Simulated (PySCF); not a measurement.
**C$_{6}$H$_{6}$P$_{2}$: density, localisation and related maps**

```xyz
14

C    -3.3900    0.7152    0.2286
C    -2.6841   -0.1984    0.5492
C    -1.8141   -1.2739    0.9390
P     0.0307   -0.9350    0.7387
P    -0.0353    0.7434   -0.3986
C     1.8073    1.0705   -0.6281
C     2.6838    0.2975    0.2082
C     3.4008   -0.3470    0.9198
H    -4.0208    1.5054   -0.0495
H    -1.9758   -1.5236    1.9936
H    -2.0366   -2.1705    0.3494
H     1.9607    2.1396   -0.4430
H     2.0326    0.8826   -1.6842
H     4.0400   -0.9062    1.5348
```

Geometry: GFN2-xTB.

Method: PySCF 2.14.0, CAM-B3LYP/def2-SVPD, SCF density, gas phase.

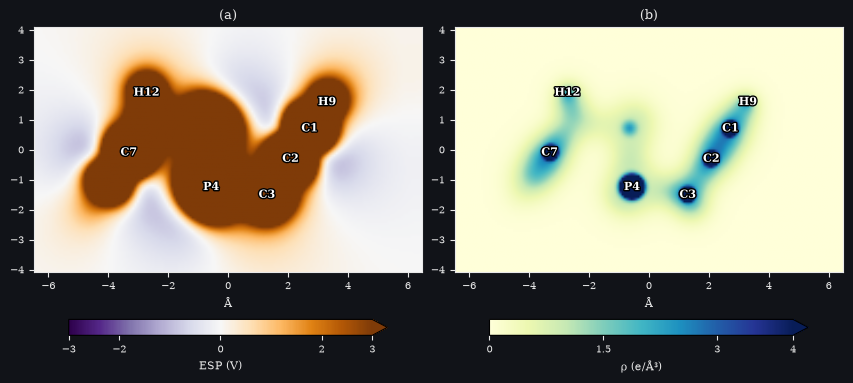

Figure 1. (a) molecular electrostatic potential; (b) total electron density on the plane of atoms C2, C3 and P4.

Question: Interpret the plot.

Answer:
- The plane passes through C, P and H nuclei.
- C–C (1.20 Å): ρ is about 2.7 e/Å³ halfway.
- C–P (1.89 Å): ρ is about 1 e/Å³ halfway.
- C–H (1.05 Å): ρ is about 2.1 e/Å³ halfway.
- In this plane, outside the dense part of the molecule, the potential is most negative (−0.9 V) near C1.

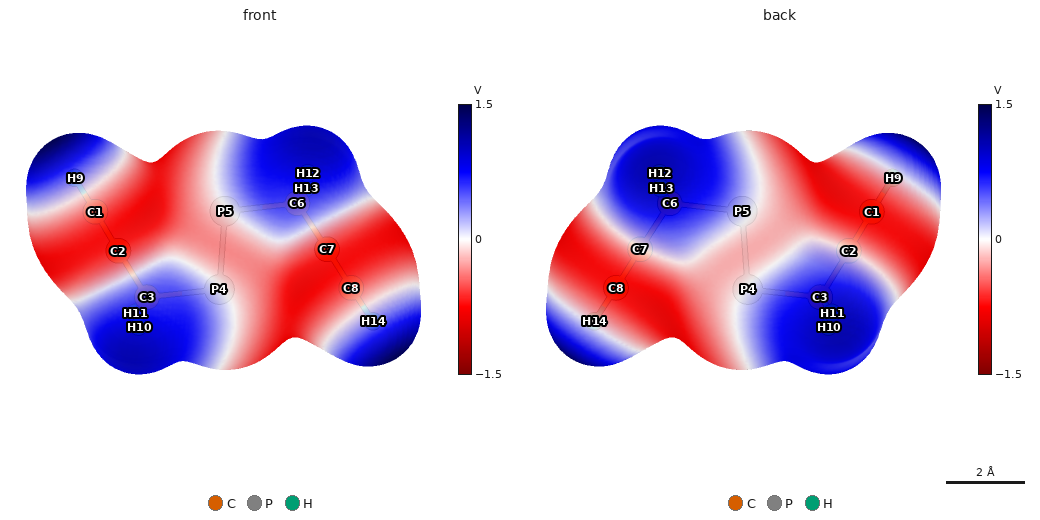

Figure 2. The electrostatic potential painted on the density surface at 0.002 e/bohr³, seen from the front and from behind; the colour scale runs from red (negative) to blue (positive).

Question: Where is the surface potential most negative and most positive?

Answer: The most negative region (about −0.8 V, or −18 kcal/mol for a unit charge) lies over the C and P atoms, the most positive (about +1.4 V, or +32 kcal/mol for a unit charge) over H9 and H14.

Question: How polar is the molecule by this calculation?

Answer: Its dipole moment is 0.17 D.

Run time: the TDDFT CAM-B3LYP/def2-SVPD run behind this (14 atoms in its input) took 57 s of wall time on one thread of Arm Neoverse V1, with a peak memory of 1 GiB. The host was shared with other jobs.
